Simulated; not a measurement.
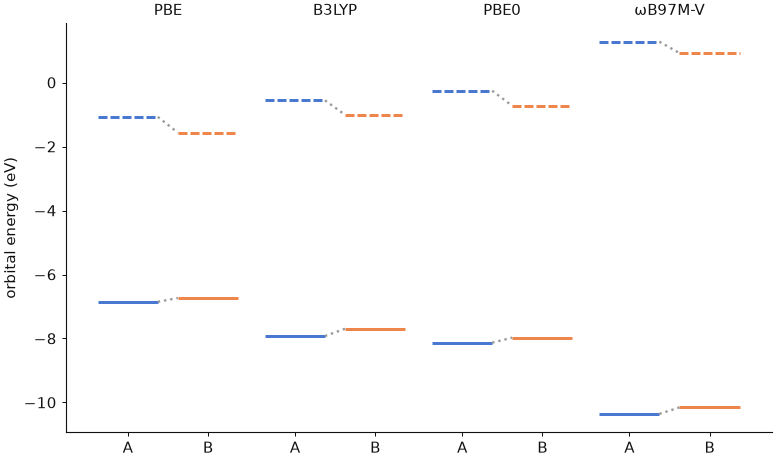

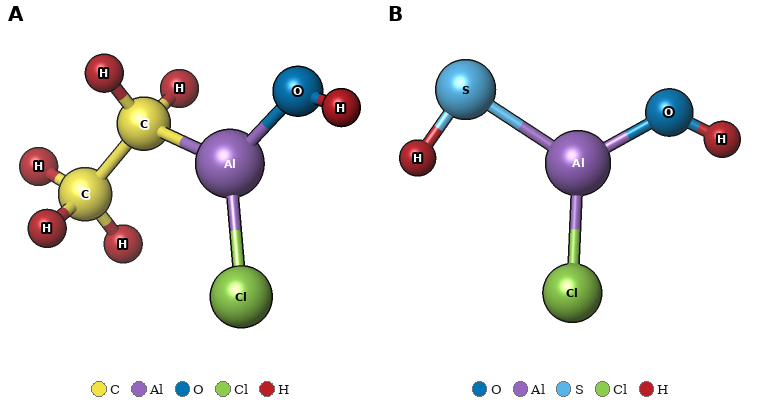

One change: A, C₂H₆AlClO (SMILES C[CH2][Al]([OH])[Cl]), becomes B, AlH₂SOCl (SMILES [OH][Al]([SH])[Cl]). C₂H₅ on Al is replaced by SH. HOMO (solid) and LUMO (dashed) computed in def2-TZVPP at PBE0-D4/def2-TZVP geometries, both minima by their frequencies, gas phase. Empty levels above zero depend strongly on the basis.

### What does the change do to HOMO and LUMO?

PBE: the HOMO rises by 0.12 eV, the LUMO falls by 0.49 eV, and the separation goes from 5.78 to 5.17 eV. B3LYP: the HOMO rises by 0.23 eV, the LUMO falls by 0.45 eV, and the separation goes from 7.37 to 6.69 eV. PBE0: the HOMO rises by 0.16 eV, the LUMO falls by 0.47 eV, and the separation goes from 7.88 to 7.25 eV. ωB97M-V: the HOMO rises by 0.20 eV, the LUMO falls by 0.35 eV, and the separation goes from 11.63 to 11.08 eV.

### Do the functionals agree on the effect?

They agree on the direction for both levels; the HOMO shift lies between 0.12 and 0.23 eV and the LUMO shift between −0.49 and −0.35 eV, while the separations themselves differ by up to 5.9 eV between functionals.

Caveats: one conformer of each flexible molecule.
